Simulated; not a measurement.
# Geometry relaxation of MoF5

The run: geometry relaxation of MoF5, multiplicity 2. Method and program: r2SCAN/def2-SVP, UKS, core potentials def2-SVP.

Figures and captions count atoms from 1; the log counts them from 0 in places.

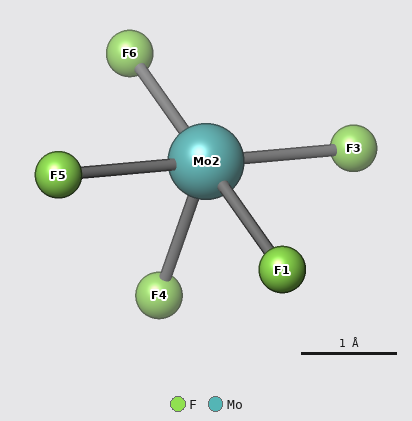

*The input geometry (ball-and-stick view, seen at a tilt; atoms are numbered from 1 in the order of the input). Sticks mark near contacts.*

### Input file
```yaml
crystal:
  periodic: [false, false, false]
  atoms:
    - {symbol: F, position_ang: [-0.925160, -0.042080, 1.563080]}
    - {symbol: Mo, position_ang: [0.000010, -0.000010, -0.000020]}
    - {symbol: F, position_ang: [1.418590, -0.786180, 0.818850]}
    - {symbol: F, position_ang: [-0.657190, -1.637440, -0.433480]}
    - {symbol: F, position_ang: [-1.418950, 0.786070, -0.818310]}
    - {symbol: F, position_ang: [0.925220, 0.042200, -1.563080]}
basis:
  gaussian: {orbitals: def2-SVP}
magnetization: {spin_polarized: true, initial_magnetization: 1}
hamiltonian: {xc: r2scan}
relax: {}
```

Machine: 1 thread of Intel Xeon (Sapphire Rapids), 64 GiB of memory available, shared host.

Launch command:
```bash
dft run input.yaml --threads 1 --pin off --max-ram 3480MiB --events-out events.jsonl --progress --plain --runs-dir runs
```

### What the program printed
```
The last accepted step is kept in runs//last_step.txt (removed where the run ends without a failure and the disk answers)
Functional definition: r2SCAN
  name "r2SCAN"
  parameter k0 = 0.174
  parameter k1 = 0.065
  parameter a1 = 4.9479
  exchange = r2scan_x(k0 = k0, k1 = k1, a1 = a1)
  correlation = r2scan_c
1043 factors; their error is unknown
mean field evaluation 1: about -15420.0187 eV, gradient 5.3e1 eV
mean field evaluation 2: about -15282.9699 eV, gradient 2.0e2 eV
mean field evaluation 4: about -15428.3112 eV, gradient 1.9e1 eV
mean field evaluation 8: about -15429.5506 eV, gradient 1.1e-1 eV
mean field evaluation 16: about -15429.5071 eV, gradient 1.2e-2 eV
mean field evaluation 32: about -15429.5071 eV, gradient 6.1e-6 eV
mean field evaluation 64: about -15429.4717 eV, gradient 2.0e-1 eV
mean field -15429.50705502 eV, -567.0239257766 hartree, gradient 2.3e-6 eV, S^2 0.753217; 12 other end points of the search recorded, 0 dependent functions left out
the calculation of the forces begins
reference -15429.50709804 eV, -567.0239273573 hartree; 30, 29 occupied and 71, 72 virtual orbitals, 1043 factors
relax step   1: F+E_penalty+E_count = -15429.50705502 eV  Δ(F+E_penalty+E_count) = +0.000e0 eV  max|allowed force component| = 2.179e0 eV/Å  Δτ_max = 0.0000 Å  (290 SCF iters, accepted)
these checks for a lower state are left out or cut short: starts, cluster_reference, orbital_swaps, neighbouring_geometries, increment
1043 factors; their error is unknown
mean field evaluation 96: about -15429.9735 eV, gradient 4.5e-2 eV
mean field -15429.92683980 eV, -567.0393525827 hartree, gradient 9.0e-6 eV, S^2 0.753427; 0 other end points of the search recorded, 0 dependent functions left out
[... from here on the field's lines of each further geometry are left out, up to the last ...]
relax step   2: F+E_penalty+E_count = -15429.92683980 eV  Δ(F+E_penalty+E_count) = -4.198e-1 eV  max|allowed force component| = 1.011e0 eV/Å  Δτ_max = 0.1111 Å  (48 SCF iters, accepted)
relax step   3: F+E_penalty+E_count = -15430.00548722 eV  Δ(F+E_penalty+E_count) = -7.865e-2 eV  max|allowed force component| = 7.154e-1 eV/Å  Δτ_max = 0.1170 Å  (65 SCF iters, accepted)
relax step   4: F+E_penalty+E_count = -15430.02459206 eV  Δ(F+E_penalty+E_count) = -1.910e-2 eV  max|allowed force component| = 1.392e-1 eV/Å  Δτ_max = 0.0182 Å  (50 SCF iters, accepted)
relax step   5: F+E_penalty+E_count = -15430.02570247 eV  Δ(F+E_penalty+E_count) = -1.110e-3 eV  max|allowed force component| = 2.440e-2 eV/Å  Δτ_max = 0.0093 Å  (54 SCF iters, accepted)
relax step   6: F+E_penalty+E_count = -15430.02589625 eV  Δ(F+E_penalty+E_count) = -1.938e-4 eV  max|allowed force component| = 1.187e-2 eV/Å  Δτ_max = 0.0036 Å  (56 SCF iters, accepted)
relax step   7: F+E_penalty+E_count = -15430.02649974 eV  Δ(F+E_penalty+E_count) = -6.035e-4 eV  max|allowed force component| = 6.063e-2 eV/Å  Δτ_max = 0.0087 Å  (55 SCF iters, accepted)
relax step   8: F+E_penalty+E_count = -15430.03009969 eV  Δ(F+E_penalty+E_count) = -3.600e-3 eV  max|allowed force component| = 1.348e-1 eV/Å  Δτ_max = 0.0184 Å  (55 SCF iters, accepted)
relax step   9: F+E_penalty+E_count = -15430.11402368 eV  Δ(F+E_penalty+E_count) = -8.392e-2 eV  max|allowed force component| = 5.143e-1 eV/Å  Δτ_max = 0.1261 Å  (61 SCF iters, accepted)
relax step  10: F+E_penalty+E_count = -15430.20581626 eV  Δ(F+E_penalty+E_count) = -9.179e-2 eV  max|allowed force component| = 5.571e-1 eV/Å  Δτ_max = 0.1277 Å  (51 SCF iters, accepted)
relax step  11: F+E_penalty+E_count = -15430.31246699 eV  Δ(F+E_penalty+E_count) = -1.067e-1 eV  max|allowed force component| = 6.975e-1 eV/Å  Δτ_max = 0.1932 Å  (54 SCF iters, accepted)
relax step  12: F+E_penalty+E_count = -15430.35791015 eV  Δ(F+E_penalty+E_count) = -4.544e-2 eV  max|allowed force component| = 6.786e-1 eV/Å  Δτ_max = 0.2000 Å  (52 SCF iters, accepted)
relax step  13: F+E_penalty+E_count = -15430.37881864 eV  Δ(F+E_penalty+E_count) = -2.091e-2 eV  max|allowed force component| = 2.613e-1 eV/Å  Δτ_max = 0.0347 Å  (46 SCF iters, accepted)
relax step  14: F+E_penalty+E_count = -15430.36556744 eV  Δ(F+E_penalty+E_count) = +1.325e-2 eV  max|allowed force component| = 7.040e-1 eV/Å  Δτ_max = 0.1270 Å  (102 SCF iters, rejected (line search))
relax step  15: F+E_penalty+E_count = -15430.38405011 eV  Δ(F+E_penalty+E_count) = -5.231e-3 eV  max|allowed force component| = 7.488e-2 eV/Å  Δτ_max = 0.0621 Å  (52 SCF iters, accepted)
relax step  16: F+E_penalty+E_count = -15430.38032273 eV  Δ(F+E_penalty+E_count) = +3.727e-3 eV  max|allowed force component| = 4.169e-1 eV/Å  Δτ_max = 0.0393 Å  (47 SCF iters, rejected (line search))
relax step  17: F+E_penalty+E_count = -15430.38444894 eV  Δ(F+E_penalty+E_count) = -3.988e-4 eV  max|allowed force component| = 2.033e-2 eV/Å  Δτ_max = 0.0094 Å  (47 SCF iters, accepted)
relax step  18: F+E_penalty+E_count = -15430.38446925 eV  Δ(F+E_penalty+E_count) = -2.031e-5 eV  max|allowed force component| = 2.598e-2 eV/Å  Δτ_max = 0.0046 Å  (48 SCF iters, accepted)
the calculation of the forces begins
reference -15430.38454855 eV, -567.0561730691 hartree; 30, 29 occupied and 71, 72 virtual orbitals, 1043 factors
relax step  19: F+E_penalty+E_count = -15430.38450453 eV  Δ(F+E_penalty+E_count) = -3.528e-5 eV  max|allowed force component| = 2.018e-3 eV/Å  Δτ_max = 0.0018 Å  (41 SCF iters, accepted)
1043 factors; their error is unknown
mean field evaluation 352: about -15430.3845 eV, gradient 9.2e-4 eV
mean field evaluation 384: about -15429.3914 eV, gradient 2.2e0 eV
```

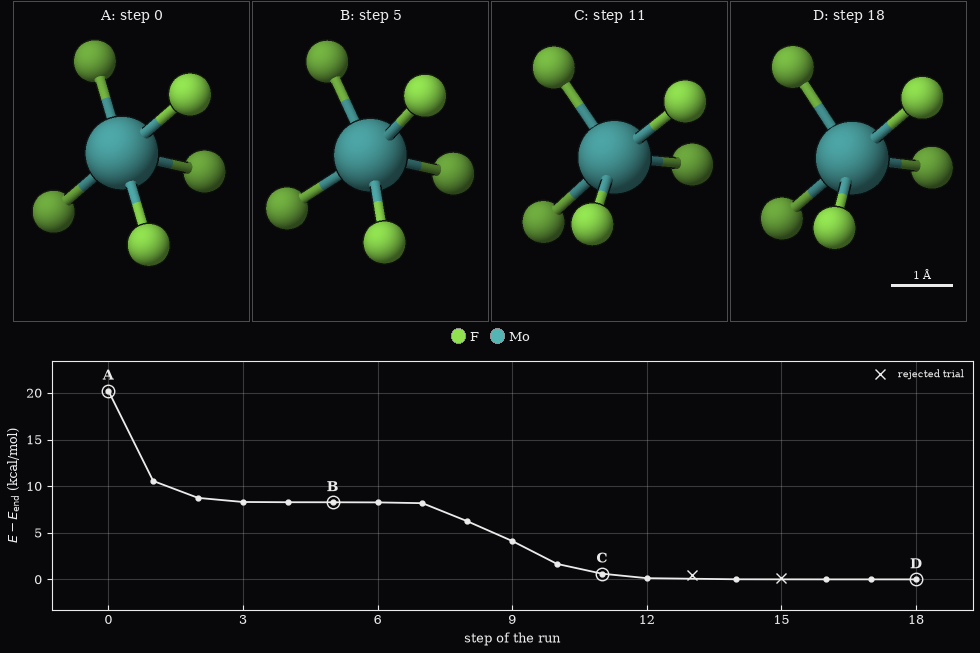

*Frames of the relaxation (ball-and-stick view, seen at a tilt) above the curves, on which the letters mark them (the first geometry is step 0 here and step 1 in the log).*

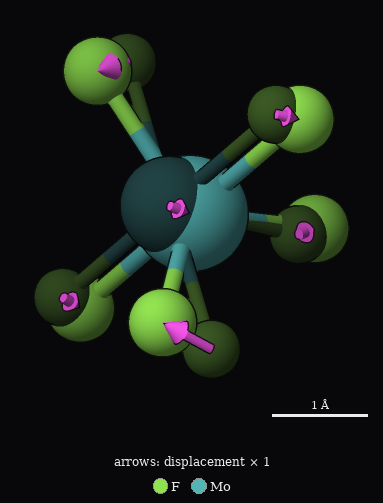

*Start (faint) and end (solid) with the displacements as pink arrows, at true length (ball-and-stick view, seen at a tilt). The two geometries are laid on each other by the best rigid fit.*

After 18 geometry steps the energy has fallen by 20.2 kcal/mol. Largest force component: 2.2 eV/Å at the start, 0.002 eV/Å at the end. The line search rejected the trial steps at points 13, 15 (counted from 0) and went back. The atom that moves furthest after the best rigid fit is F1 (0.65 Å). By element the largest moves are F 0.65 Å, Mo 0.28 Å. Among the contacts that change: Mo2–F3 1.817 → 1.871 Å, F1–Mo2 1.817 → 1.803 Å. Among the angles that change: F1–Mo2–F6 180.0° → 125.2°, F1–Mo2–F4 90.0° → 125.3°, F4–Mo2–F6 90.0° → 109.5°. (Atoms are counted from 1 in the order of the input.)

```
mean field -15430.38450453 eV, -567.0561714513 hartree, gradient 4.0e-6 eV, S^2 0.753809; 7 other end points of the search recorded, 0 dependent functions left out
the calculation of the forces begins
reference -15430.38454855 eV, -567.0561730691 hartree; 30, 29 occupied and 71, 72 virtual orbitals, 1043 factors
Total energy: -15430.38454855 eV, -567.0561730691 hartree
Atom 0 at    -0.586632     0.542515     1.520394 Å, force    -0.000219    -0.000289     0.000415 eV/Å
Atom 1 at    -0.122358    -0.251905    -0.030354 Å, force     0.002018     0.000091    -0.000072 eV/Å
Atom 2 at     1.337731    -1.054488     0.821142 Å, force    -0.001089     0.000626    -0.000158 eV/Å
Atom 3 at    -0.696166    -1.884306    -0.588635 Å, force    -0.000263    -0.000185    -0.000075 eV/Å
Atom 4 at    -1.583690     0.553373    -0.877049 Å, force    -0.000133     0.000032     0.000044 eV/Å
Atom 5 at     0.993636     0.457371    -1.278459 Å, force    -0.000313    -0.000275    -0.000154 eV/Å
Dipole moment:    -0.033041     0.054328     0.108057 e Å
```

### Trajectory as extended XYZ (Å, eV, eV/Å), 19 frames, from step=1 to step=19
```
6
Properties=species:S:1:pos:R:3:forces:R:3 step=1 energy=-15429.50706
F    -0.9252   -0.0421    1.5631   -0.1646   0.4220   1.3916
Mo    0.0000    0.0000    0.0000   -0.8747  -2.1792  -0.5759
F     1.4186   -0.7862    0.8188    1.0684   0.0306   1.0000
F    -0.6572   -1.6374   -0.4335   -0.0700  -0.1746  -0.0458
F    -1.4189    0.7861   -0.8183   -0.5961   1.1462  -0.6896
F     0.9252    0.0422   -1.5631    0.6369   0.7549  -1.0804
6
Properties=species:S:1:pos:R:3:forces:R:3 step=2 energy=-15429.92684
F    -0.8786   -0.0160    1.6249    0.1823   0.2834  -0.1314
Mo   -0.0402   -0.1001   -0.0265   -0.4061  -1.0111  -0.2672
F     1.4341   -0.7502    0.8904   -0.0405   0.3538  -0.0604
F    -0.6968   -1.7362   -0.4595   -0.0136  -0.0343  -0.0090
F    -1.3945    0.8495   -0.8637    0.2509   0.1685   0.1982
F     0.9185    0.1156   -1.5985    0.0270   0.2396   0.2699
6
Properties=species:S:1:pos:R:3:forces:R:3 step=3 energy=-15430.00549
F    -0.8595    0.0418    1.6213    0.2250  -0.1288  -0.4614
Mo   -0.0825   -0.2055   -0.0543    0.2870   0.7154   0.1880
F     1.4500   -0.6915    0.8878   -0.4606   0.0870  -0.2417
F    -0.7385   -1.8403   -0.4870   -0.0760  -0.1913  -0.0507
F    -1.3682    0.8954   -0.8336    0.3548  -0.3497   0.1739
F     0.9412    0.1627   -1.5671   -0.3302  -0.1325   0.3919
6
Properties=species:S:1:pos:R:3:forces:R:3 step=4 energy=-15430.02459
F    -0.8499    0.0305    1.6166    0.0162   0.0086  -0.1117
Mo   -0.0759   -0.1891   -0.0500    0.0566   0.1392   0.0369
F     1.4350   -0.6956    0.8911   -0.0642   0.0305  -0.0834
F    -0.7332   -1.8277   -0.4837   -0.0340  -0.0882  -0.0237
F    -1.3594    0.8847   -0.8405    0.0528  -0.0576   0.0774
F     0.9259    0.1597   -1.5665   -0.0275  -0.0325   0.1044
6
Properties=species:S:1:pos:R:3:forces:R:3 step=5 energy=-15430.02570
F    -0.8548    0.0350    1.6102    0.0187   0.0029   0.0103
Mo   -0.0753   -0.1878   -0.0497   -0.0075  -0.0208  -0.0058
F     1.4367   -0.6948    0.8828   -0.0018  -0.0005   0.0244
F    -0.7333   -1.8293   -0.4843   -0.0004  -0.0104  -0.0035
F    -1.3615    0.8831   -0.8318    0.0049   0.0116  -0.0179
F     0.9306    0.1564   -1.5602   -0.0138   0.0171  -0.0076
6
Properties=species:S:1:pos:R:3:forces:R:3 step=6 energy=-15430.02590
F    -0.8517    0.0360    1.6110    0.0035   0.0099  -0.0064
Mo   -0.0759   -0.1896   -0.0501    0.0005  -0.0037  -0.0013
F     1.4349   -0.6950    0.8856    0.0069  -0.0115   0.0080
F    -0.7332   -1.8316   -0.4851    0.0057  -0.0038  -0.0025
F    -1.3598    0.8836   -0.8335   -0.0119   0.0057  -0.0022
F     0.9282    0.1591   -1.5609   -0.0047   0.0034   0.0044
6
Properties=species:S:1:pos:R:3:forces:R:3 step=7 energy=-15430.02650
F    -0.8493    0.0428    1.6086    0.0155   0.0410  -0.0328
Mo   -0.0758   -0.1902   -0.0515    0.0053  -0.0073   0.0132
F     1.4315   -0.7030    0.8866    0.0377  -0.0513   0.0288
F    -0.7290   -1.8347   -0.4834    0.0182  -0.0066  -0.0175
F    -1.3619    0.8823   -0.8332   -0.0606   0.0157  -0.0159
F     0.9269    0.1653   -1.5601   -0.0162   0.0084   0.0243
6
Properties=species:S:1:pos:R:3:forces:R:3 step=8 energy=-15430.03010
F    -0.8418    0.0596    1.6080    0.0402   0.0969  -0.1249
Mo   -0.0759   -0.1931   -0.0516    0.0094  -0.0192  -0.0036
F     1.4262   -0.7164    0.8926    0.0637  -0.1240   0.0406
F    -0.7218   -1.8397   -0.4895    0.0636   0.0161  -0.0134
F    -1.3664    0.8772   -0.8336   -0.1348   0.0205  -0.0006
F     0.9222    0.1750   -1.5589   -0.0421   0.0097   0.1019
6
Properties=species:S:1:pos:R:3:forces:R:3 step=9 energy=-15430.11402
F    -0.7938    0.1699    1.5702    0.1251   0.3712  -0.3268
Mo   -0.0695   -0.2151   -0.0704   -0.2178  -0.5143   0.1088
F     1.3810   -0.8122    0.9290    0.1554  -0.2024  -0.0441
F    -0.6791   -1.8811   -0.4992    0.2521   0.2923  -0.0898
F    -1.4024    0.8450   -0.8118   -0.3815   0.0645   0.0583
F     0.9064    0.2561   -1.5507    0.0668  -0.0112   0.2936
6
Properties=species:S:1:pos:R:3:forces:R:3 step=10 energy=-15430.20582
F    -0.7341    0.2827    1.5668    0.1470   0.2192  -0.5571
Mo   -0.0877   -0.2410   -0.0705   -0.2837  -0.3703   0.2880
F     1.3473   -0.8725    0.9415    0.0815  -0.1314  -0.1753
F    -0.6441   -1.9095   -0.5531    0.1858   0.3829  -0.0054
F    -1.4445    0.8072   -0.8047   -0.2218  -0.0744   0.1249
F     0.9055    0.2956   -1.5129    0.0912  -0.0260   0.3250
6
Properties=species:S:1:pos:R:3:forces:R:3 step=11 energy=-15430.31247
F    -0.6519    0.4554    1.5393    0.2592  -0.2278  -0.6975
Mo   -0.1239   -0.2836   -0.0617   -0.1016   0.4213   0.5153
F     1.3225   -0.9537    0.9151   -0.0208  -0.0350  -0.1058
F    -0.6195   -1.9300   -0.6262   -0.0595   0.0941  -0.0102
F    -1.5244    0.7225   -0.7895   -0.0110  -0.2012   0.0049
F     0.9396    0.3520   -1.4100   -0.0663  -0.0514   0.2934
6
Properties=species:S:1:pos:R:3:forces:R:3 step=12 energy=-15430.35791
F    -0.5378    0.5837    1.4865   -0.0006  -0.1129  -0.1455
Mo   -0.1191   -0.2815   -0.0500   -0.4886   0.6722   0.6786
F     1.3032   -1.0671    0.8903   -0.0605   0.0919  -0.2064
F    -0.6612   -1.8860   -0.6473   -0.1677  -0.5414  -0.2007
F    -1.6243    0.5546   -0.8323    0.4645  -0.2077   0.1419
F     0.9819    0.4589   -1.2802    0.2530   0.0979  -0.2679
6
Properties=species:S:1:pos:R:3:forces:R:3 step=13 energy=-15430.37882
F    -0.5604    0.5684    1.5046   -0.0065  -0.0680  -0.0854
Mo   -0.1300   -0.2744   -0.0377   -0.0070   0.2613   0.1229
F     1.3169   -1.0464    0.8661   -0.0104   0.0026  -0.0657
F    -0.6664   -1.8940   -0.6402   -0.0720  -0.1210  -0.0131
F    -1.6018    0.5677   -0.8386    0.0957  -0.0717   0.0184
F     0.9841    0.4413   -1.2872    0.0003  -0.0032   0.0228
6
Properties=species:S:1:pos:R:3:forces:R:3 step=14 energy=-15430.36557 accepted=F
F    -0.6013    0.5182    1.5070    0.1546  -0.2051  -0.3370
Mo   -0.1125   -0.2682   -0.0526   -0.2724   0.4812   0.7040
F     1.3589   -1.0462    0.8037   -0.0669  -0.0528  -0.0449
F    -0.7414   -1.9052   -0.5383    0.0924  -0.0214  -0.1362
F    -1.5648    0.5632   -0.8925    0.0224  -0.1106  -0.0229
F     1.0034    0.5009   -1.2602    0.0699  -0.0913  -0.1630
6
Properties=species:S:1:pos:R:3:forces:R:3 step=15 energy=-15430.38405
F    -0.5845    0.5466    1.5140    0.0171  -0.0219  -0.0128
Mo   -0.1217   -0.2548   -0.0342   -0.0227   0.0041   0.0749
F     1.3379   -1.0551    0.8214   -0.0142   0.0047  -0.0092
F    -0.7009   -1.8873   -0.5890    0.0242   0.0214  -0.0057
F    -1.5878    0.5501   -0.8721    0.0074   0.0047  -0.0256
F     0.9995    0.4630   -1.2731   -0.0117  -0.0130  -0.0216
6
Properties=species:S:1:pos:R:3:forces:R:3 step=16 energy=-15430.38032 accepted=F
F    -0.5949    0.5365    1.5326   -0.0438   0.0802   0.1379
Mo   -0.1270   -0.2487   -0.0169    0.1510  -0.0925  -0.4169
F     1.3432   -1.0440    0.8227   -0.0101  -0.0228   0.0358
F    -0.6857   -1.8780   -0.6011   -0.0238   0.0279   0.0768
F    -1.5753    0.5642   -0.8793   -0.0338  -0.0144   0.0441
F     0.9822    0.4325   -1.2910   -0.0395   0.0215   0.1223
6
Properties=species:S:1:pos:R:3:forces:R:3 step=17 energy=-15430.38445
F    -0.5845    0.5411    1.5215   -0.0137   0.0061  -0.0118
Mo   -0.1232   -0.2517   -0.0311    0.0203  -0.0038   0.0155
F     1.3363   -1.0538    0.8216    0.0055  -0.0044  -0.0051
F    -0.6960   -1.8851   -0.5876   -0.0030   0.0028  -0.0041
F    -1.5835    0.5538   -0.8789   -0.0060   0.0022   0.0048
F     0.9933    0.4583   -1.2785   -0.0031  -0.0029   0.0007
6
Properties=species:S:1:pos:R:3:forces:R:3 step=18 energy=-15430.38447
F    -0.5883    0.5433    1.5202    0.0085  -0.0033   0.0099
Mo   -0.1217   -0.2521   -0.0293   -0.0121   0.0093  -0.0260
F     1.3383   -1.0553    0.8212    0.0019   0.0016   0.0063
F    -0.6955   -1.8838   -0.5893   -0.0009  -0.0040   0.0033
F    -1.5827    0.5537   -0.8764    0.0001  -0.0025  -0.0008
F     0.9924    0.4567   -1.2795    0.0026  -0.0011   0.0072
6
Properties=species:S:1:pos:R:3:forces:R:3 step=19 energy=-15430.38450
F    -0.5866    0.5425    1.5204   -0.0002  -0.0003   0.0004
Mo   -0.1224   -0.2519   -0.0304    0.0020   0.0001  -0.0001
F     1.3377   -1.0545    0.8211   -0.0011   0.0006  -0.0002
F    -0.6962   -1.8843   -0.5886   -0.0003  -0.0002  -0.0001
F    -1.5837    0.5534   -0.8770   -0.0001   0.0000   0.0000
F     0.9936    0.4574   -1.2785   -0.0003  -0.0003  -0.0002
```

### Summary

- outcome: converged
- total energy: −567.056173 hartree
- basis functions: 101
- largest force: 0.002 eV/Å
- ⟨S²⟩: 0.754
- SCF solution under orbital rotations: stable
- dipole moment: 0.60 D
- wall time: 4.2 min
- peak memory: 0.33 GiB
